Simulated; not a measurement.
# Single-point calculation of ScAg₂

ScAg₂ (I4/mmm, 3 atoms in the cell), set up with DFT, b3-lyp, all-electron LAPW.

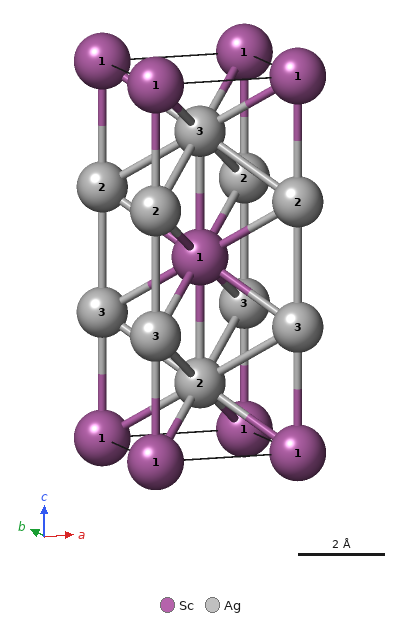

Figure 1. The structure as given in the input (ball-and-stick view of the cell 2 times as large as that of the calculation, set on its symmetry axes, seen slightly off an axis; atoms are numbered from 1 in the order of the input). An atom can appear more than once, as a periodic image. Near neighbours in the periodic cell (some may lie outside the picture): Sc has 10 Ag at 2.91 to 2.97 Å; Ag has 5 Ag at 2.91 to 2.97 Å and 5 Sc at 2.91 to 2.97 Å.

**The input**
```yaml
crystal:
  lattice:
    - [-1.7703501509, 1.7703501509, 4.4570550349]
    - [1.7703501509, -1.7703501509, 4.4570550349]
    - [1.7703501509, 1.7703501509, -4.4570550349]
  atoms:
    - { symbol: Sc, position: [0.0, 0.0, 0.0] }
    - { symbol: Ag, position: [0.6663338879, 0.6663338879, 0.0] }
    - { symbol: Ag, position: [0.3336661121, 0.3336661121, 0.0] }
kpoints:
  mp_grid: { grid: [14, 14, 14] }
  band_path:
    path:
      - [0.0, 0.0, 0.0]
      - [0.0, 0.0, 0.5]
      - [0.25, 0.25, 0.25]
      - [0.0, 0.5, 0.0]
      - [0.0, 0.0, 0.0]
      - [0.5, 0.5, -0.5]
      - [0.2894423116, 0.7105576884, -0.2894423116]
      - [-0.2894423116, 0.2894423116, 0.2894423116]
      - [0.0, 0.0, 0.0]
    npoints: 14
scf:
  occupations: { method: fermi_dirac, width: 0.05 }
  max_iter: 100
hamiltonian:
  xc: b3-lyp
  pseudopotentials: { kind: all_electron, lapw: { basis_error: 0.001 } }
output:
  forces: true
  stress: true
  eigenvalues: true
  populations: true
```

Run on 1 thread of AMD EPYC (Zen 5), 32 GiB of memory available, shared host.

Run as:
```bash
dft run input.yaml --threads 1 --pin off --max-ram 3072MiB --backend cpu --events-out ev --progress --plain --runs-dir out
```

**The program's output**
```
Error: YAML parse error: error: line 28 column 7: hamiltonian.xc: unknown variant `b3-lyp`, expected one of `lda`, `lda-pw`, `pw92`, `pbe`, `pbesol`, `rpbe`, `revpbe`, `blyp`, `pbe0`, `revpbe0`, `b3lyp`, `b3lyp5`, `hse06`, `wpbeh`, `hiss`, `lc_wpbe`, `cam_b3lyp`, `hf`, `r2scan`, `r2scanh`, `r2scan0`, `r2scan50`
  --> <input>:28:7
   |
26 |   max_iter: 100
27 | hamiltonian:
28 |   xc: b3-lyp
   |       ^ hamiltonian.xc: unknown variant `b3-lyp`, expected one of `lda`, `lda-pw`, `pw92`, `pbe`, `pbesol`, `rpbe`, `revpbe`, `blyp`, `pbe0`, `revpbe0`, `b3lyp`, `b3lyp5`, `hse06`, `wpbeh`, `hiss`, `lc_wpbe`, `cam_b3lyp`, `hf`, `r2scan`, `r2scanh`, `r2scan0`, `r2scan50`
29 |   pseudopotentials: { kind: all_electron, lapw: { basis_error: 0.001 } …
30 | output:
   |
```

**Outcome**

| quantity | value |
| --- | --- |
| outcome | refused by the program |
| space group (tolerance 0.01 Å) | I4/mmm (139) |

**Diagnosis**

A setting was made wrong on purpose: an unknown functional (`hamiltonian.xc`). The program refused the input: “YAML parse error: error: line 28 column 7: hamiltonian.xc: unknown variant `b3-lyp`, expected one of `lda`, `lda-pw`, `pw92`, `pbe`, `pbesol`, `rpbe`, `revpbe`, `blyp`, `pbe0`, `revpbe0`, `b3lyp`, `b3lyp5`, `hse06`, `wpbeh`, `hiss`, `lc_wpbe`, `cam_b3lyp`, `hf`, `r2scan`, `r2scanh`, `r2scan0`, `r2scan50` …”

The run behind this (3 atoms in its input) lasted 0.02 s of wall time on one thread of AMD EPYC 9R45 (Zen 5). The machine was shared with other jobs. The program was a development build.
